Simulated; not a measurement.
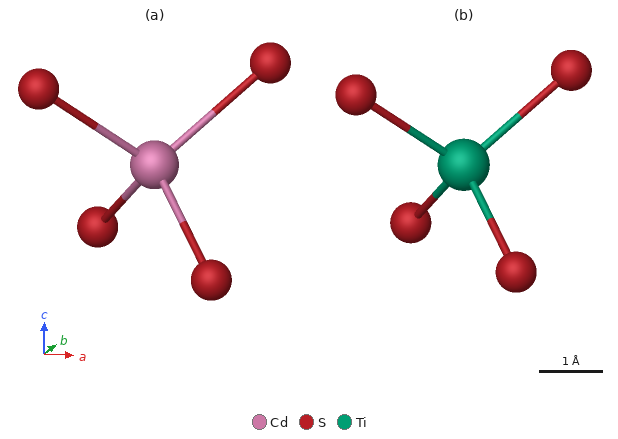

Left: perfect CdS. Right: the same region with one point defect, after relaxing the atoms in a supercell of 64 sites. A ball-and-stick model of the atoms within 3.8 Å of one point, seen slightly off an axis.

These are results of DFT, PBEsol, PAW, plane waves, not measurements. Settings: plane-wave cutoff 420 eV; k-point mesh 1 × 1 × 1; mesh shifted by (0.25, 0.25, 0.25); no spin polarisation. Fermi-Dirac smearing of 0.01 eV. The axes drawn are those of the host's conventional cell.

What kind of defect was made?

Answer. A cadmium atom is replaced by titanium.

The charge state of the cell is 0.

What does the relaxation do around it?

Answer. In the host the Cd atom has 4 S at 2.52 Å; the Ti atom ends with 4 S at 2.34 Å. Of the host's atoms, a sulfur atom moves furthest from its site, by 0.18 Å.

Run time: the PBEsol relaxation behind this (64 atoms in its input) took 9.9 s (wall time) on one NVIDIA GB300 GPU, with 8 threads of Arm Neoverse V2. The machine was shared with other jobs. The program was a development build.
